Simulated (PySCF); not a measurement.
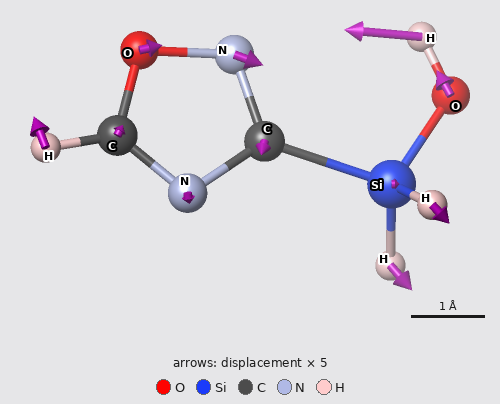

This is a relaxation of C2H4N2O2Si. The starting structure is drawn; purple arrows show the displacements, 5 times their true length. The two geometries are superimposed by the best rigid fit.

Style: ball-and-stick. Shown at a tilt.

The start comes from GFN2-xTB. Its atoms were then displaced at random by about 0.01 Å.

These are results of PBE0-D3(BJ)/def2-SVP geometry optimisation, gas phase in PySCF, not measurements. 

**Atoms of which element are displaced furthest, and by how much?**

Hydrogen: up to 0.22 Å, against 0.09 Å for nitrogen.

**Describe the change and its energy.**

The energy falls by 19.7 kJ/mol in 8 geometry steps. The atom that moves furthest after the best rigid fit is an H atom (0.22 Å). By element the largest moves are H 0.22 Å, N 0.09 Å, O 0.08 Å, C 0.05 Å, Si 0.02 Å. Near-neighbour distances that change, for instance: H–Si 1.447 → 1.488 Å, H–O 0.928 → 0.966 Å, O–Si 1.625 → 1.658 Å, C–N 1.261 → 1.291 Å. Bond angles that change, for instance: Si–O–H 122.0° → 113.5°, Si–C–N 123.7° → 118.1°, H–Si–H 114.8° → 109.8°. The run took 78 s on 1 thread of Intel(R) Xeon(R) Platinum 8175M CPU @ 2.50GHz, with other jobs on the host.
